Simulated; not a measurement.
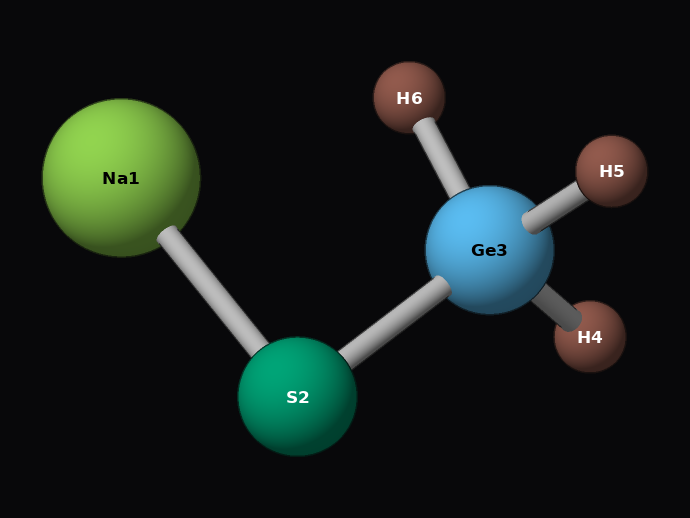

The questions are on Mulliken charges. The geometry was computed by an optimisation with PBE0-D4/def2-TZVP. No frequency run is at hand to confirm it as a minimum. Method: RKS PBE0-D4/def2-TZVP.

List the Mulliken charges.

| atom | value (e) |
| --- | --- |
| Na1 | 0.61 |
| S2 | −0.63 |
| Ge3 | 0.14 |
| H4 | −0.02 |
| H5 | −0.02 |
| H6 | −0.08 |

Mulliken values depend strongly on the basis set and can even reverse the polarity of a bond.

The PBE0-D4/def2-TZVP run behind this (6 atoms in its input) took 22 s of wall time on 2 threads of Arm Neoverse V1. The host was shared, and the program was a development build.
